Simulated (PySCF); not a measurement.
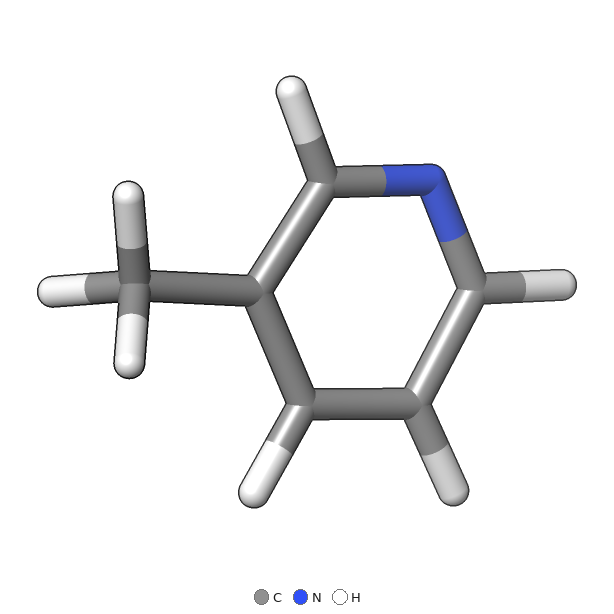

The computed structure is the end point of a PBE0-D3(BJ)/def2-TZVP optimisation. No frequency run is at hand to confirm it as a minimum. Level of theory: B97-2/pcSseg-2, gas phase (PySCF 2.14.0).

Question: Give the LUMO energy (Kohn–Sham orbital) at this level.

Answer: −0.84 eV.

Question: Estimate the dipole moment.

Answer: 2.50 D.

Question: What is the HOMO energy (Kohn–Sham orbital)?

Answer: −7.04 eV.

Timing: the B97-2/pcSseg-2 NMR shielding run behind this (14 atoms in its input) took 38 s of wall time on one thread of Intel Xeon 6975P-C, with a peak memory of 1.4 GiB. The host was shared with other jobs, which can slow a run.
